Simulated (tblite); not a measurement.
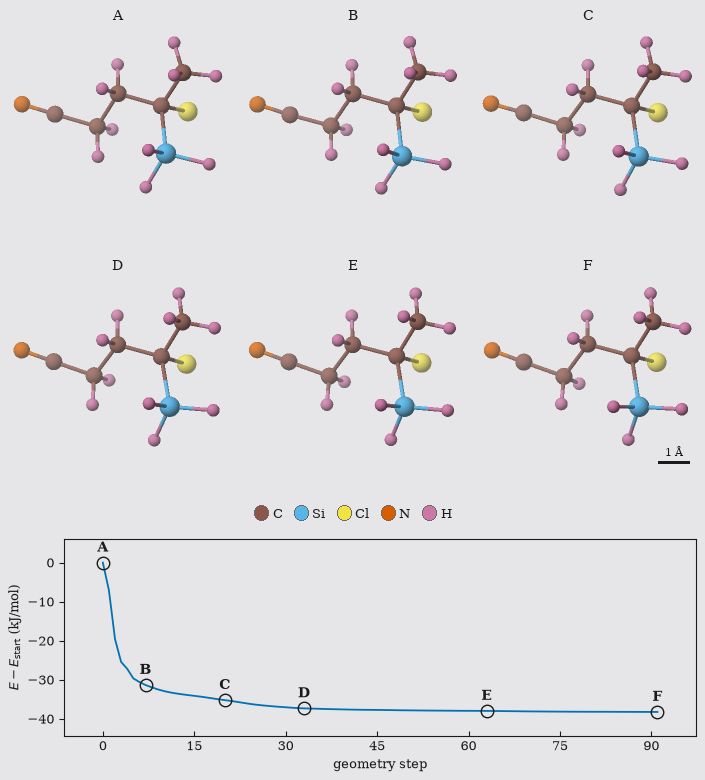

Frames of a relaxation of C₅H₁₀ClNSi, marked on the history of the run. Style: ball-and-stick. Shown at a tilt.

The calculation used tblite, GFN2-xTB geometry optimisation, gas phase. 

**What happens along the run?**

The atom that moves furthest after the best rigid fit is an H atom (0.48 Å). Largest moves by element: H 0.48 Å, Si 0.15 Å, N 0.13 Å, C 0.11 Å, Cl 0.07 Å. Some distances before and after: C–Si 1.842 → 1.925 Å, C–C 1.481 → 1.439 Å, C–Cl 1.781 → 1.817 Å, C–C 1.501 → 1.532 Å. Bond angles that change, for instance: C–C–H 115.0° → 110.6°, C–C–C 109.5° → 113.6°, C–Si–H 111.3° → 107.6°. The energy falls by 38.2 kJ/mol in 91 geometry steps. The run took 1.3 s on 1 thread of Arm Neoverse N1, on a shared host. From step 0 to 7: the Si atom moves most (0.10 Å), energy −31.3 kJ/mol. From step 7 to 20: an H atom moves most (0.15 Å), energy −3.88 kJ/mol. From step 20 to 33: an H atom moves most (0.16 Å), energy −2.11 kJ/mol. From step 33 to 63: an H atom moves most (0.13 Å), energy −0.66 kJ/mol. From step 63 to 91: an H atom moves most (0.12 Å), energy −0.26 kJ/mol.
